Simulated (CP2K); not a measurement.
# Fulvene: bond lengths and angles

Fulvene (C₆H₆), its geometry optimised with PBE in CP2K. Hydrogen atoms carry no label.

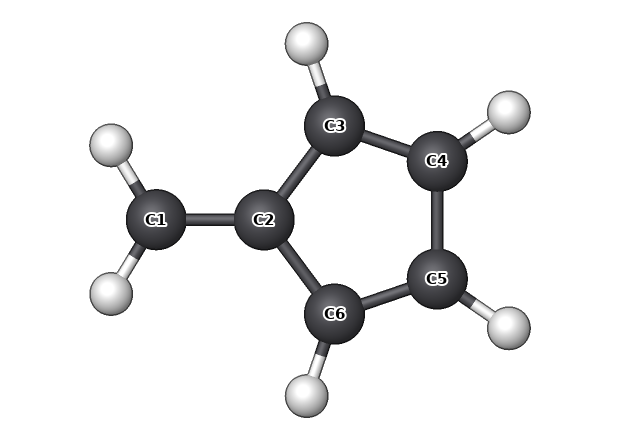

All atoms other than hydrogen lie in one plane, to within 0.01 Å. Among the bonds without hydrogen the shortest is a C–C bond with 1.349 Å, the longest a C–C bond with 1.474 Å. As a rule a carbon–carbon single bond measures about 1.54 Å, a double bond 1.34 Å and a triple bond 1.20 Å, so the lengths tell the bonds apart.

| bond | length (Å) |
| --- | --- |
| C1–C2 | 1.349 |
| C2–C3 | 1.472 |
| C2–C6 | 1.473 |
| C3–C4 | 1.361 |
| C4–C5 | 1.474 |
| C5–C6 | 1.361 |

```
   angle  degrees
C1–C2–C3    126.7
C1–C2–C6    126.7
C3–C2–C6    106.5
C2–C3–C4    107.7
C3–C4–C5    109.0
C4–C5–C6    109.0
C2–C6–C5    107.7
```

Run time: 5.3 min on 4 threads of AMD EPYC 7571, shared host (CP2K, relaxation, PBE, C6H6, 12 atoms, basis TZV2P-MOLOPT).
